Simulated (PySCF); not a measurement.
# C$_{3}$H$_{16}$Si$_{4}$ (SMILES CC(C)[Si]([SiH3])([SiH3])[SiH3]): what the fields show

The calculation's input:

```
{"job": {"kind": "nmr", "xc": "PBE0", "basis": "pcSseg-1"}, "charge": 0, "multiplicity": 1}
C      1.965166    -1.625019    -0.364355
C      1.468144    -0.218294    -0.688498
C      2.349350     0.859034    -0.060570
Si    -0.368545     0.005085    -0.190268
Si    -0.652980    -0.215211     2.128688
Si    -1.730548    -1.599306    -1.226314
Si    -1.158956     2.122278    -0.816184
H      1.919174    -1.830066     0.718071
H      1.372955    -2.402711    -0.871288
H      3.015477    -1.751359    -0.676372
H      1.479290    -0.086084    -1.786251
H      2.025133     1.875045    -0.334735
H      2.339233     0.796613     1.040218
H      3.397632     0.746055    -0.384830
H     -0.248654    -1.580298     2.592471
H     -2.092558    -0.008337     2.480168
H      0.162881     0.792779     2.876922
H     -1.532589    -1.568018    -2.710680
H     -3.169660    -1.315006    -0.933694
H     -1.413336    -2.979980    -0.742457
H     -2.626314     2.224881    -0.543985
H     -0.462529     3.209048    -0.057892
H     -0.928897     2.352164    -2.278206
```

Launched as:

```sh
OMP_NUM_THREADS=1 python probes_run.py task.json out
```

Geometry: PBE0-D3(BJ)/def2-SVP.

All numbers below come from PBE0/pcSseg-1, SCF density, gas phase, non-relativistic in PySCF.

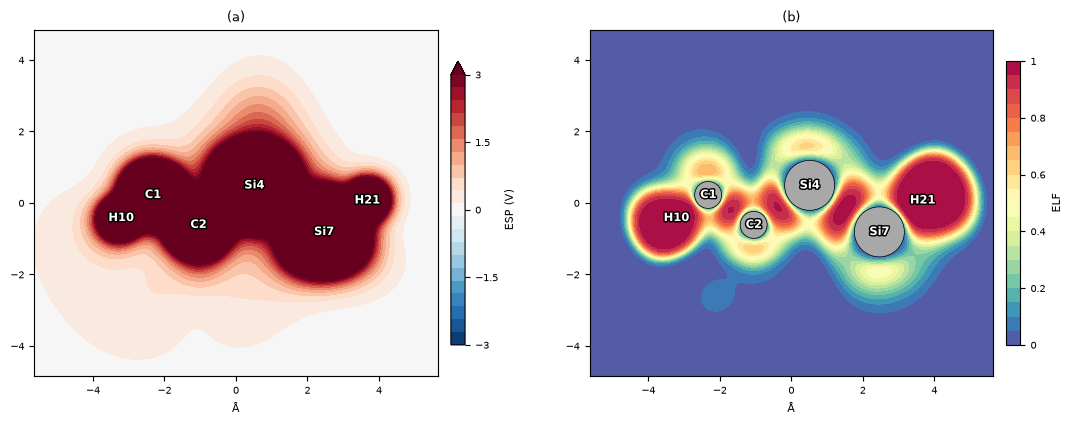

Figure 1. (a) electrostatic potential; (b) electron localisation function on the plane of atoms C2, Si4 and Si7. Grey discs cover the atomic cores in the ELF map.

Q: What does the map show?

A: Atoms in the plane: C, Si and H. C–C (1.53 Å): the ELF peaks at about 0.95 between the atoms (a covalent bond). C–Si (1.92 Å): the ELF peaks at about 0.95 between the atoms: localised, covalent bonding. Si–Si (2.35 Å): the ELF peaks at about 1 between the atoms: localised, covalent bonding. C–H (1.10 Å): the ELF climbs to about 1 towards the hydrogen, as it does in any bond to H; a covalent bond by its length. Si–H (1.50 Å): the ELF climbs to about 1 towards the hydrogen. The potential has no marked negative region in this plane.

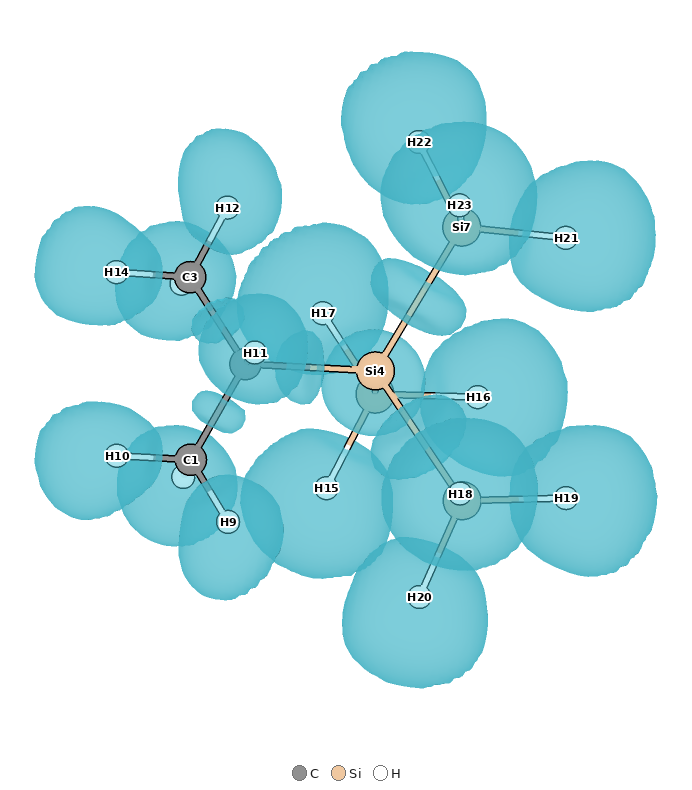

Figure 2. Isosurface of the electron localisation function at 0.85 (cyan), seen across its widest extent. Core shells and regions of very low density are left out.

Q: Identify the bonds, lone pairs and shells in this picture.

A: At this value the surface marks out two regions between bonded C–C atoms (shared pairs), one region between bonded C–Si atoms (shared pairs), three regions between bonded Si–Si atoms (shared pairs) and 16 regions around hydrogen nuclei.

Run time: the PBE0/pcSseg-1 NMR shielding run behind this (23 atoms in its input) took 1.9 min (wall time) on one thread of Arm Neoverse N1, with a peak memory of 1.1 GiB. The host was shared with other jobs, which can slow a run.
